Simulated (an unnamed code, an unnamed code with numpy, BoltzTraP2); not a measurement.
## CsNaI2 (invented, started as alpha-NaFeO2): Seebeck coefficient, 900 K against p-type doping, fitted and tested on a withheld row

System: CsNaI2 (invented, started as alpha-NaFeO2), 1 Na, 1 Cs and 2 I in the cell, space group R-3m. Cell as run: a = 8.980, b = 8.980, c = 8.980 Å, angles 32.4, 32.4, 32.4°, 4 atoms. From the study “CsNaI2 (invented, started as alpha-NaFeO2): band edges, effective masses and transport”.

Method: DFT PBE, scalar-relativistic, plane waves, PAW (unnamed code). Settings shared by all rows: cutoff 420 eV. At 300 K and 1e18 cm⁻³ the holes give a Lorenz number of 2.89e-8 V²/K², against 1.86e-8 for one parabolic band: non-parabolic or further bands raise it, and so does an edge that the interpolation resolves poorly, so the value is rough. Semilocal functionals usually give gaps that are too small, and light masses that are too light along with them. Spin–orbit coupling is left out, which can shift and split bands of the heavier elements. The structure was built on a prototype and is not known to exist; its stability against other structures was not tested.

Boltzmann transport in rigid bands with a constant relaxation time, without phonon drag. Mean of the diagonal.

Computed values, one withheld:

```csv
p-type doping (cm⁻³),"Seebeck coefficient, 900 K (μV/K)"
1.000e17,1074.8
1.000e18,876.4
3.000e18,?
1.000e19,678.0
3.000e19,583.4
1.000e20,479.8
3.000e20,385.7
1.000e21,283.5
```

What Seebeck coefficient, 900 K should the row at p-type doping = 3.000e18 cm⁻³ hold? Fit a suitable law to the other rows.

**Law.** For a non-degenerate semiconductor the Seebeck coefficient moves by (k/e) ln 10 = 198 μV/K for each decade of carriers, a straight line in log10 n. Only rows with |S| over 200 μV/K (a picked bound, near the onset of degeneracy) and past any maximum of |S| are used. In symbols, S = c0 + c1 log10 n, with Seebeck coefficient, 900 K in μV/K.

**Fit.** Least squares on 7 rows: the means are 19.2791 for log10 n and 623.086 for the value; the sums about the means are Sxx = 11.8636 and Sxy = -2348.75. So c1 = Sxy/Sxx = -197.979 and c0 = 623.086 − c1 × 19.2791 = 4439.96.

```csv
p-type doping (cm⁻³),log10 n,computed,fit,computed − fit
1.000e17,17,1074.8,1074.32,0.48
1.000e18,18,876.4,876.34,0.06
1.000e19,19,678.0,678.36,-0.36
3.000e19,19.477,583.4,583.92,-0.52
1.000e20,20,479.8,480.38,-0.58
3.000e20,20.477,385.7,385.94,-0.24
1.000e21,21,283.5,282.40,1.10
```

The slope is -198 μV/K a decade, 100 % of the non-degenerate 198.

**Prediction.** At p-type doping = 3.000e18 cm⁻³, log10 n = 18.477, so the law predicts 781.90 μV/K. The computed value is 781.7 μV/K, 0.20 below the prediction (under 0.1 % of it). The row lies between fitted rows, so this is an interpolation. The miss is smaller than the rms residual of the fit, 0.57.

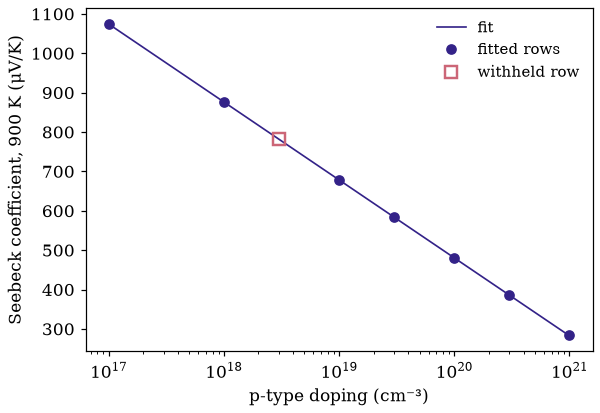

The rows, the fitted law and the withheld row.

Wall times in the study that this comes from, which may hold more runs than are used here (unnamed code, PBE, CsNaI2, 4 atoms, k-mesh 6×6×6, cutoff 420 eV), all on 2 threads of Intel Xeon Platinum 8488C (Sapphire Rapids), shared host:

| run | dense mesh | runs | wall time |
| --- | --- | --- | --- |
| SCF | – | 1 | 3 s |
| cell relaxation | – | 3 | 14 to 18 s each |
| SCF, dense-mesh levels and bands, from a saved state | 18×18×18 | 1 | 44 s |
| SCF and states at listed k-points, from a saved state | – | 3 | 4.2 to 19 s each |

[Launcher and loader lines and one remark on files are left out of these logs.]

[Logs are printed without paths, hosts, clocks, repeated set-up lines and the standing remarks that a program may print on its own settings, such as how far it seeks lower states.]

[Hosts, paths, dates, database ids (printed as entryN), source tags and the programs' standing remarks are cut or masked in the printed files.]
